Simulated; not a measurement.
# States layer by layer in 12 layers of LiBr(110)

The density of states of 12 layers of LiBr(110), projected onto the atoms of each layer (PBEsol, 8 × 6 k-points in the plane). Symbols along the top name the layers, the dashed line is the valence edge. The brightest or darkest 1 % of values share one colour.

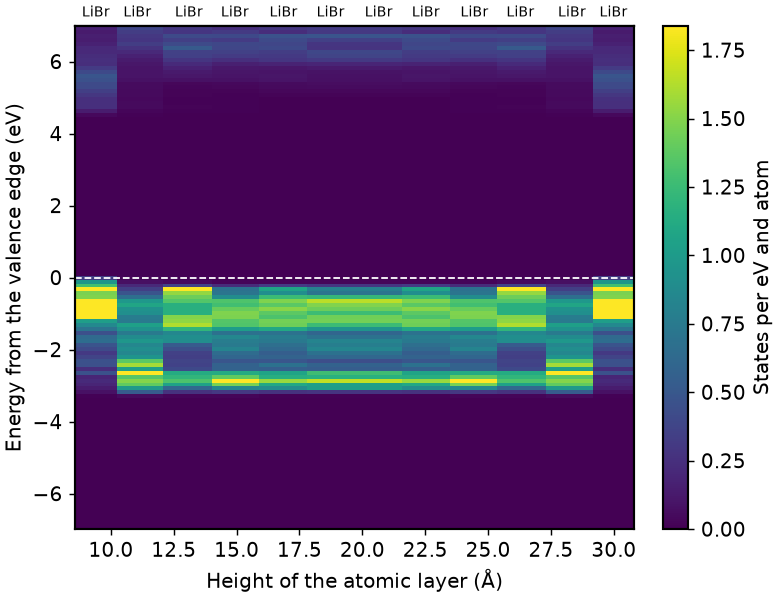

On this mesh of k-points the gap is 4.41 eV, and no layer has states in it.

Unless a measurement is named, the values are calculated.

The run (SCF and DOS, PBEsol, LiBr, 24 atoms, k-mesh 8×6×1, cutoff 420 eV) took 70 s on 4 threads of Arm Neoverse V1, shared host.
